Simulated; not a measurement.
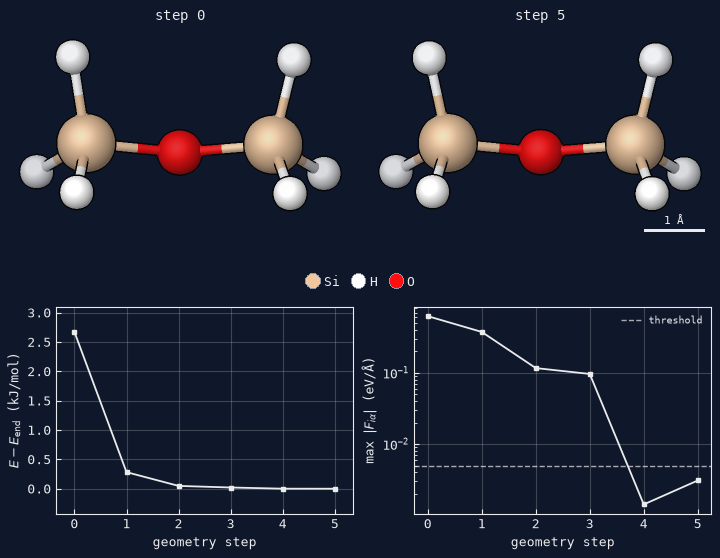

First and last geometry of a relaxation of Si$_{2}$H$_{6}$O, with the history of the run. Style: ball-and-stick. Shown at a tilt.

It is one of the separated reactants of a reaction.

Method: RKS PBE0-D4/def2-TZVP.

The input:
```yaml
crystal:
  periodic: [false, false, false]
  atoms:
    - {symbol: Si, position_ang: [-0.225284, -0.298274, -0.361907]}
    - {symbol: H, position_ang: [0.980129, -0.845659, -1.032519]}
    - {symbol: O, position_ang: [-1.366661, -0.043465, -1.525828]}
    - {symbol: Si, position_ang: [-1.687895, 0.675172, -2.950388]}
    - {symbol: H, position_ang: [0.059459, 1.017845, 0.267977]}
    - {symbol: H, position_ang: [-0.836126, -1.247327, 0.593150]}
    - {symbol: H, position_ang: [-3.042895, 0.265062, -3.395695]}
    - {symbol: H, position_ang: [-1.648058, 2.156684, -2.811731]}
    - {symbol: H, position_ang: [-0.691378, 0.272013, -3.980115]}
basis:
  gaussian: {orbitals: def2-TZVP}
hamiltonian: {xc: pbe0, dispersion: d4}
relax: {f_tol: 0.005, max_steps: 200}
```

Run as
```bash
dft run in.yaml --threads 8 --pin off --events-out ev --progress --plain --max-ram 19148MiB
```

Read the history and describe the run.

Answer. It converged. The largest move after the best rigid fit is that of H2, 0.071 Å. Largest moves by element: H 0.071 Å, O 0.032 Å, Si 0.031 Å. Near-neighbour distances that change, for instance: Si1–O3 1.650 → 1.634 Å, O3–Si4 1.628 → 1.634 Å, Si1–H6 1.479 → 1.483 Å. Bond angles that change, for instance: H2–Si1–H6 113.0° → 109.6°, H2–Si1–O3 107.5° → 110.2°, O3–Si1–H6 105.6° → 108.2°. The energy falls by 2.67 kJ/mol in 5 geometry steps. The largest force component goes from 0.62 to 0.0031 eV/Å.

Cost: the PBE0-D4/def2-TZVP relaxation behind this (9 atoms in its input) took 4.4 s on 8 threads of Arm Neoverse V2. The host was shared with other jobs. The program was a development build.
